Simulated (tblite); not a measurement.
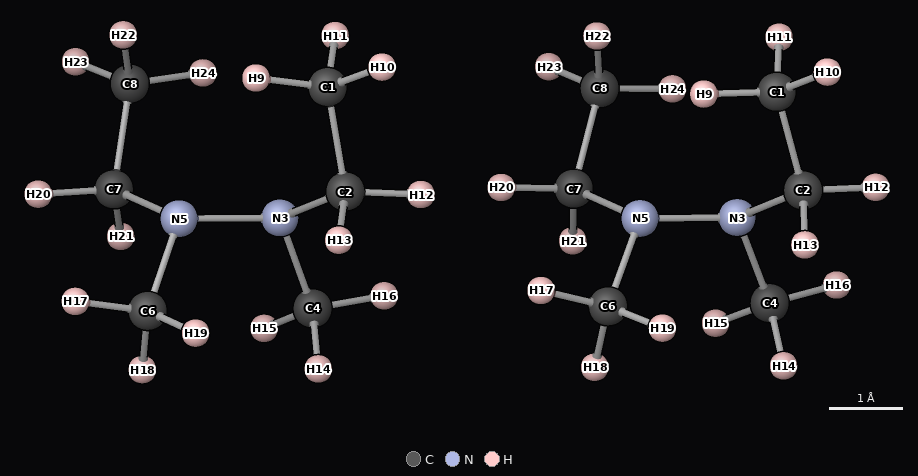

Two geometries of C₆H₁₆N₂, drawn at one scale. One is the start of a relaxation, the other its converged end. Style: ball-and-stick. Shown from a free direction.

Method: GFN2-xTB geometry optimisation, gas phase (tblite 0.8.0). 

> Which one is relaxed?

The right one is the relaxed one. The energy falls by 0.192 eV in 80 geometry steps. H9 moves most after the best rigid fit: 0.27 Å. By element the largest moves are H 0.27 Å, C 0.18 Å, N 0.03 Å. Among the contacts that change: N3–N5 1.466 → 1.411 Å, C2–N3 1.483 → 1.453 Å, C1–H10 1.109 → 1.087 Å, N3–C4 1.473 → 1.452 Å. Bond angles that change, for instance: C1–C2–H12 106.4° → 109.7°, N3–C2–H12 109.2° → 106.8°, N5–C6–H19 111.6° → 109.3°.

Run time: the GFN2-xTB geometry optimisation behind this (24 atoms in its input) took 0.32 s on one thread of AMD EPYC 9R45, with a peak memory of 0.18 GiB. The host was shared with other jobs, which can slow a run.
